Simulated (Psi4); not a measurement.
# Te2 (ditellurium): levels of theory compared

Aim: a comparison of 3 runs (UHF/3-21G, UPBE0-1/3/def2-TZVPP, UCCSD(T)/STO-3G) of Te2 (ditellurium). 

The calculation is run with Psi4 1.11.

5 further runs of the same task are left out: 4 that didn't finish, 1 set aside as unsound or not needed.

### 1 The molecule

Te2: 2 atoms, total charge 0, spin state triplet. SMILES: `[Te]=[Te]`. The shape comes from GFN2-xTB, which is rough for such elements, and wasn't checked as a minimum.

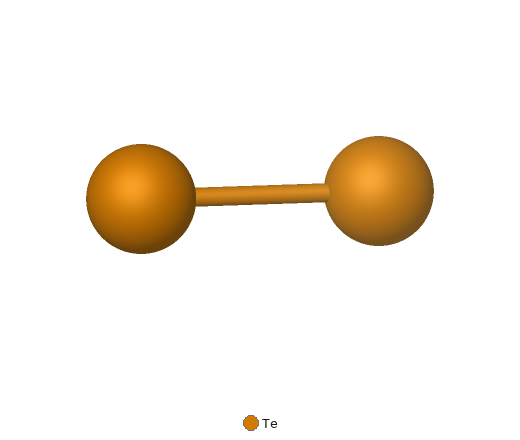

The structure, seen from a chosen angle (tellurium orange).

### 2 Energy and forces at UHF/3-21G (run 1)

Input file input.inp:

```
memory 1600 mb

molecule mol {
  0 3
  Te     0.000000     0.000000     0.000000
  Te     0.000000     0.000000     2.602570
  units angstrom
  symmetry c1
  no_reorient
  no_com
}

set globals {
  reference     uhf
  puream        true
  e_convergence 1e-09
  d_convergence 1e-08
  scf_type      pk
  maxiter       200
}

energy_value, wavefunction = gradient("scf/3-21G", return_wfn=True)
print_variables()
```

Launch:

```sh
psi4 -n 1 input.inp input.out
```

input.out:

```text
[...]
  Running in c1 symmetry.
[...]
  Nuclear repulsion =  549.800842110559984
[...]
  Multiplicity = 3
[...]
  Nalpha       = 53
  Nbeta        = 51
[...]
    Number of basis functions: 62
[...]
   @UHF iter   1: -13165.32549633709459   -4.39287e+00   6.45159e-03 DIIS/ADIIS
[...]
   @UHF iter   9: -13165.42464822178408   -9.09495e-12   2.27144e-09 DIIS
[...]
   @S^2 Observed:                2.013825598E+00
[...]
    Orbital Energies [Eh]
    ---------------------
    Alpha Occupied:
       1A   -1124.030969     2A   -1124.030705     3A   -171.919924
       4A   -171.919897     5A   -160.471314     6A   -160.471314
       7A   -160.471214     8A   -160.471214     9A   -160.470663
      10A   -160.470148    11A    -35.674436    12A    -35.674346
      13A    -30.741106    14A    -30.741106    15A    -30.741100
      16A    -30.741084    17A    -30.741084    18A    -30.740994
      19A    -22.412914    20A    -22.412319    21A    -22.412173
      22A    -22.412173    23A    -22.412116    24A    -22.412116
      25A    -22.410893    26A    -22.410893    27A    -22.410891
      28A    -22.410891    29A     -6.688997    30A     -6.688897
      31A     -4.908851    32A     -4.908084    33A     -4.905467
      34A     -4.905467    35A     -4.905383    36A     -4.905383
[...]
  @UHF Final Energy: -13165.42464822178408
   => Energetics <=
    Nuclear Repulsion Energy =            549.8008421105599837
    One-Electron Energy =              -19228.0244660807293258
    Two-Electron Energy =                5512.7989757483883295
    Total Energy =                     -13165.4246482217822631
  UHF NO Occupations:
  HONO-2 :   51  A 1.9973838
  HONO-1 :   52  A 1.0000000
[...]
 Multipole Moments:
 ------------------------------------------------------------------------------------
     Multipole            Electronic (a.u.)      Nuclear  (a.u.)        Total (a.u.)
 ------------------------------------------------------------------------------------
 L = 1.  Multiply by 2.5417464519 to convert [e a0] to [Debye]
 Dipole X            :          0.0000000            0.0000000            0.0000000
 Dipole Y            :          0.0000000            0.0000000            0.0000000
 Dipole Z            :       -255.7435152          255.7435152            0.0000000
 Magnitude           :                                                    0.0000000
[...]
  -Total Gradient:
     Atom            X                  Y                   Z
    ------   -----------------  -----------------  -----------------
       1       -0.000000000000     0.000000000000     0.019598931774
       2        0.000000000000    -0.000000000000    -0.019598931781
[...]
```

It took 4.2 s on 1 thread of Intel Xeon Platinum 8488C (Sapphire Rapids), shared host; peak memory 0.21 GiB.

### 3 The charge distribution at UPBE0-1/3/def2-TZVPP (core potential) (run 2)

Input file te2.in:

```
memory 1.6 GB

molecule geom {
  0 3
  Te     0.000000     0.000000     0.000000
  Te     0.000000     0.000000     2.602570
  symmetry c1
}

set {
  basis     def2-TZVPP
  reference uks
  scf_type  pk
}

e_tot, wfn = energy('pbe0-13', return_wfn=True)
oeprop(wfn, 'MULTIPOLE(3)', 'NO_OCCUPATIONS', 'LOWDIN_CHARGES', 'QUADRUPOLE', title='PBE0-13')
print_variables()
```

Launch:

```sh
psi4 -n 1 te2.in te2.out
```

te2.out:

```text
[...]
    !!!  WARNING: ECP capability is in beta. Please check occupations closely.  !!!
[...]
  Running in c1 symmetry.
[...]
  Nuclear repulsion =  117.117339147811592
[...]
  Multiplicity = 3
[...]
  Nalpha       = 25
  Nbeta        = 23
[...]
    Number of basis functions: 100
[...]
   @UKS iter   1:  -535.60203722508754   -3.24182e+00   1.07947e-02 DIIS/ADIIS
[...]
   @UKS iter   8:  -536.11087413516930   -5.47880e-08   9.49844e-07 DIIS
[...]
   @S^2 Observed:                2.013006251E+00
[...]
    Orbital Energies [Eh]
    ---------------------
    Alpha Occupied:
       1A     -6.434779     2A     -6.434749     3A     -4.539398
       4A     -4.538939     5A     -4.537200     6A     -4.537200
       7A     -4.537159     8A     -4.537159     9A     -1.685528
      10A     -1.680409    11A     -1.680409    12A     -1.677244
      13A     -1.677244    14A     -1.676670    15A     -1.676659
      16A     -1.676366    17A     -1.676354    18A     -1.675953
      19A     -0.722279    20A     -0.615258    21A     -0.346948
      22A     -0.323956    23A     -0.323956    24A     -0.249674
      25A     -0.249674
    Alpha Virtual:
[...]
  @UKS Final Energy:  -536.11087413516930
   => Energetics <=
    Nuclear Repulsion Energy =            117.1173391478115917
    One-Electron Energy =               -1167.9897935853887248
    Two-Electron Energy =                 543.1678064479543764
    DFT Exchange-Correlation Energy =     -28.4062261455465404
    Empirical Dispersion Energy =           0.0000000000000000
    VV10 Nonlocal Energy =                  0.0000000000000000
    Total Energy =                       -536.1108741351691833
[...]
 Multipole Moments:
 ------------------------------------------------------------------------------------
     Multipole            Electronic (a.u.)      Nuclear  (a.u.)        Total (a.u.)
 ------------------------------------------------------------------------------------
 L = 1.  Multiply by 2.5417464519 to convert [e a0] to [Debye]
 Dipole X            :         -0.0000000            0.0000000           -0.0000000
 Dipole Y            :          0.0000000            0.0000000            0.0000000
 Dipole Z            :         -0.0000000            0.0000000           -0.0000000
 Magnitude           :                                                    0.0000000
 L = 2.  Multiply by 1.3450342976 to convert [e a0^2] to [Debye ang]
 Quadrupole XX       :        -39.9226886            0.0000000          -39.9226886
 Quadrupole XY       :         -0.0000000            0.0000000           -0.0000000
[...]
```

Wall time 5.4 s (1 thread of Intel Xeon Platinum 8488C (Sapphire Rapids), shared host); peak memory 0.49 GiB.

Atomic charges (e):

```tsv
atom	Löwdin
Te1	+0.000
Te2	-0.000
```

### 4 The energy at UCCSD(T)/STO-3G (run 3)

Input file job.in:

```
memory 1600 mb

molecule {
  0 3
  Te
  Te 1 2.60257
  symmetry c1
  no_reorient
  no_com
}

set {
  reference uhf
  puream true
  e_convergence 1e-09
  d_convergence 1e-08
  scf_type pk
  num_frozen_docc 36
  maxiter 200
}

e, wfn = energy("ccsd(t)/STO-3G", return_wfn=True)
```

Launch:

```sh
psi4 -n 1 job.in job.out
```

job.out:

```text
[...]
  Running in c1 symmetry.
[...]
  Nuclear repulsion =  549.800842110559984
[...]
  Multiplicity = 3
[...]
  Nalpha       = 53
  Nbeta        = 51
[...]
    Number of basis functions: 54
[...]
   @UHF iter   1: -13094.28746709109873   -3.91448e+00   2.97743e-03 ADIIS/DIIS
[...]
   @UHF iter   7: -13094.29734500672021   -3.63798e-12   6.87200e-10 DIIS
[...]
   @S^2 Observed:                2.005958346E+00
[...]
    Orbital Energies [Eh]
    ---------------------
    Alpha Occupied:
       1A   -1118.657878     2A   -1118.657878     3A   -169.097871
       4A   -169.097369     5A   -160.563093     6A   -160.563093
       7A   -160.563078     8A   -160.563078     9A   -160.562863
      10A   -160.562823    11A    -33.562578    12A    -33.560837
      13A    -30.511059    14A    -30.510402    15A    -30.509979
      16A    -30.509979    17A    -30.509725    18A    -30.509725
      19A    -21.589835    20A    -21.589808    21A    -21.589473
      22A    -21.589473    23A    -21.589472    24A    -21.589472
      25A    -21.588119    26A    -21.588119    27A    -21.588119
      28A    -21.588119    29A     -5.986394    30A     -5.986307
      31A     -4.637287    32A     -4.636498    33A     -4.631415
      34A     -4.631415    35A     -4.631356    36A     -4.631356
[...]
  @UHF Final Energy: -13094.29734500672021
   => Energetics <=
    Nuclear Repulsion Energy =            549.8008421105599837
    One-Electron Energy =              -19162.1048326557356631
    Two-Electron Energy =                5518.0066455384567234
    Total Energy =                     -13094.2973450067202066
  UHF NO Occupations:
  HONO-2 :   51  A 1.9970164
  HONO-1 :   52  A 1.0000000
[...]
 Multipole Moments:
 ------------------------------------------------------------------------------------
     Multipole            Electronic (a.u.)      Nuclear  (a.u.)        Total (a.u.)
 ------------------------------------------------------------------------------------
 L = 1.  Multiply by 2.5417464519 to convert [e a0] to [Debye]
 Dipole X            :          0.0000000            0.0000000            0.0000000
 Dipole Y            :         -0.0000000            0.0000000           -0.0000000
 Dipole Z            :          0.0000000            0.0000000            0.0000000
 Magnitude           :                                                    0.0000000
[...]
      * MP2 total energy                      = -13094.335792010046134
[...]
      * CCSD total energy                     = -13094.344760423962725
[...]
      * CCSD(T) total energy                     = -13094.345225492474128
[...]
```

Run time: 4.8 s. Hardware: 1 thread of Intel Xeon Platinum 8488C (Sapphire Rapids), shared host; peak memory 0.22 GiB.

### 5 The series

```tsv
run	level	task	core potential	energy (Eh)	dipole moment (D)	HOMO energy (eV)	LUMO energy (eV)	wall time
1	UHF/3-21G	gradient	none	-13165.424648	0.00	-8.56	-1.11	4.2 s
2	UPBE0-1/3/def2-TZVPP (core potential)	properties	def2	-536.110874	0.00	-6.79	-3.54	5.4 s
3	UCCSD(T)/STO-3G	energy	none	-13094.345225	–	-6.03	1.85	4.8 s
```

### 6 Outcome

```
                                                         quantity            value
                                              run 3: total energy  -13094.34523 Eh
run 3: HOMO energy (Hartree–Fock orbitals) (highest over α and β)         -6.03 eV
 run 3: LUMO energy (Hartree–Fock orbitals) (lowest over α and β)          1.85 eV
              run 3: correlation energy (36 core orbitals frozen)        -47.9 mEh
                                            run 3: (T) correction        -0.47 mEh
                         run 3: ⟨S²⟩ of the reference determinant            2.006
                                             run 3: T1 diagnostic            0.005
```

**Reading.** Some runs of one species differ in core potentials or relativity; totals across that change don't compare. In run 3 the basis is minimal, so the values are rough. In runs 1, 3 relativity is left out where basis or elements ask for it. All runs together took 14 s, the longest 5.4 s.
